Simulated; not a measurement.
# Layer-resolved density of states of two layers of WGe₂P₄

The density of states of two layers of WGe₂P₄, projected onto the atoms of each layer (PBE-D3(BJ), 18 × 18 k-points in the plane). Symbols along the top name the layers, the dashed line is the valence edge. The brightest or darkest 1 % of values share one colour.

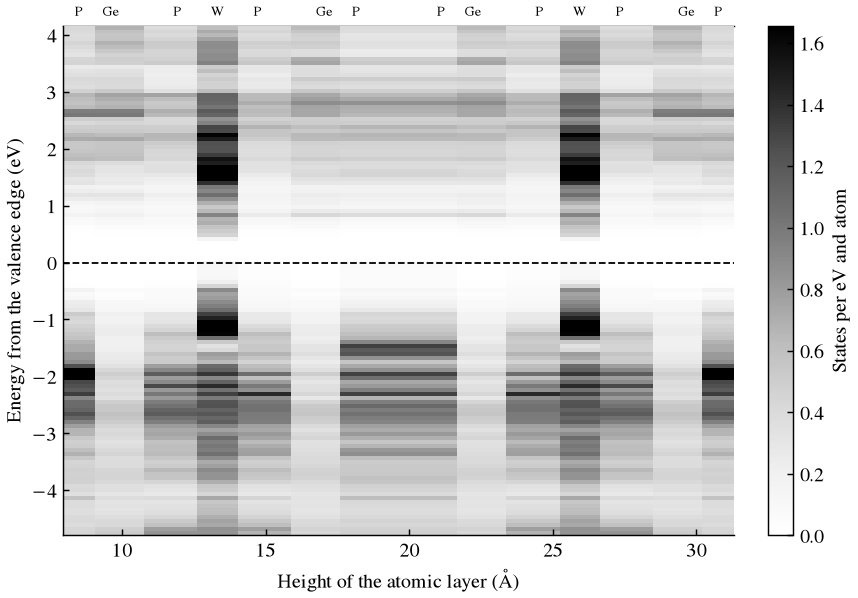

On this mesh of k-points the gap is 0.34 eV, and no layer has states in it. In the top 1 eV of the valence band the W layers at 13.3 and 25.9 Å have the most states per atom (0.62 per eV), in the lowest 1 eV of the conduction band the W layers at 13.3 and 25.9 Å (0.65). Spin–orbit coupling is left out. The sheet is a model: the run doesn't tell whether it can be made.

Values given without a source come from calculations.

Run time: 76 s on 4 threads of Arm Neoverse V1, shared host (SCF and DOS, PBE-D3(BJ), Ge2P4W, 14 atoms, k-mesh 18×18×1, cutoff 420 eV).
